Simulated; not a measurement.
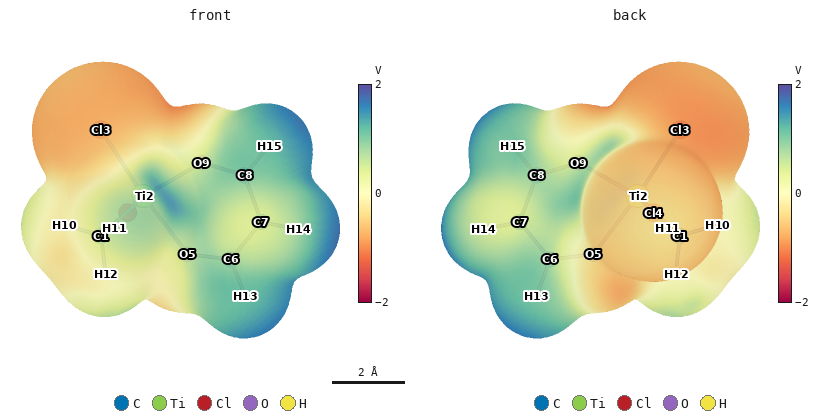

Figure 1: C₄H₆Cl₂O₂Ti. The electrostatic potential painted on the density surface at 0.002 e/bohr³, seen from the front and from behind; the colour scale runs from red (negative) to blue (positive).

Geometry: PBE0-D4/def2-TZVP.

Computed with RKS PBE0-D4/def2-TZVPP.

Input file:

```
crystal:
  periodic: [false, false, false]
  atoms:
    - {symbol: C, position_ang: [1.955529, -0.811765, -0.972997]}
    - {symbol: Ti, position_ang: [-0.049204, -1.164713, -0.644593]}
    - {symbol: Cl, position_ang: [0.344582, -3.255646, 0.009223]}
    - {symbol: Cl, position_ang: [-1.138159, -1.422919, -2.536863]}
    - {symbol: O, position_ang: [-0.135292, 0.868568, -0.776935]}
    - {symbol: C, position_ang: [-0.587165, 1.768122, -0.026024]}
    - {symbol: C, position_ang: [-1.173251, 1.541375, 1.218611]}
    - {symbol: C, position_ang: [-1.322805, 0.248511, 1.674960]}
    - {symbol: O, position_ang: [-0.941922, -0.794805, 1.055653]}
    - {symbol: H, position_ang: [2.408833, -1.707268, -1.398169]}
    - {symbol: H, position_ang: [2.396741, -0.605078, 0.008475]}
    - {symbol: H, position_ang: [2.077233, 0.049703, -1.629425]}
    - {symbol: H, position_ang: [-0.511348, 2.795965, -0.398707]}
    - {symbol: H, position_ang: [-1.535018, 2.370528, 1.808770]}
    - {symbol: H, position_ang: [-1.810653, 0.068721, 2.637423]}
basis:
  gaussian: {orbitals: def2-TZVPP}
hamiltonian: {xc: pbe0, dispersion: d4}
output: {orbitals: {seedname: orbitals}}
```

Launched as:

```sh
dft run in.yaml --threads 5 --pin off --events-out ev --progress --plain --max-ram 66560MiB --backend cuda --devices 0, --max-vram 37GiB
```

**Where is the surface potential most negative and most positive?**

The most negative region (about −1.0 V) lies over Cl3 and O9, the most positive (about +1.7 V) over H13, H14 and H15.

Run time: the PBE0-D4/def2-TZVPP single point behind this (15 atoms in its input) took 8 s of wall time on one NVIDIA H100 GPU, with 5 threads of AMD EPYC 7R13. The host and GPU were shared, so the time is rough. The program was a development build.
